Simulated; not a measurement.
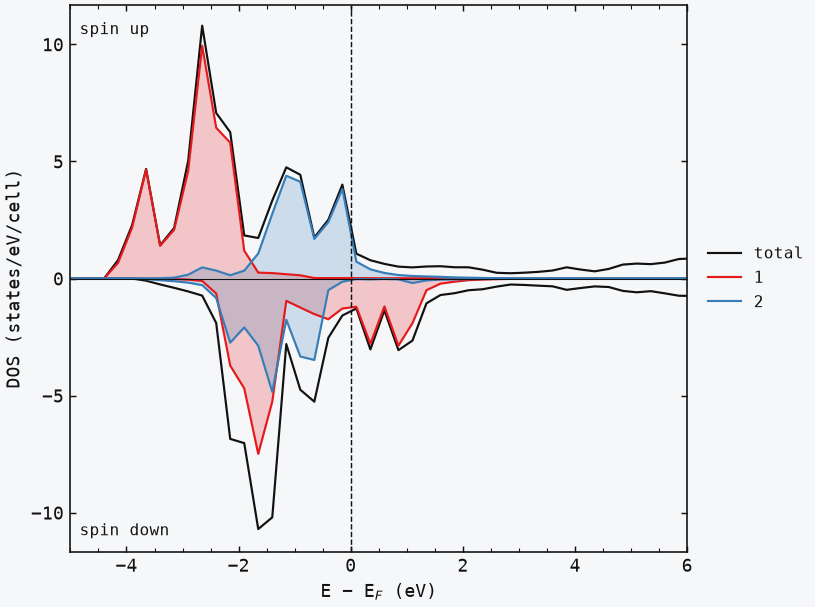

Density of states. Energies are counted from the Fermi level. The partial curves are projected on Löwdin-orthogonalised atomic shells; they sum to less than the total at higher energies, where shells without a projector contribute. Spin-down states are drawn negative.

System: NiF, space group P4/mmm (No. 123), 4 atoms in the cell, a structure borrowed from another compound.

DFT with r2SCAN, PAW plane waves, spin-polarised, 6×6×5 k mesh, Fermi-Dirac smearing of 0.1 eV.

Question: The numbered curves are projections. Which is which? The candidates: F 2p, Ni 3d.

Answer: 1 is Ni 3d; 2 is F 2p.

Question: What is the density of states at the Fermi level?

Answer: It is a metal. The density of states at the Fermi level isn't well fixed here: it changes fast, and within 0.3 eV it runs from 2.3 to 5.6 per eV and cell.

The structure was built from a prototype or by substitution, so it need not be a known phase. The cell is at −14 GPa in this functional.

Run time: the run behind this (4 atoms in its input) took 79 s on one thread (processor not recorded). The program was a development build.
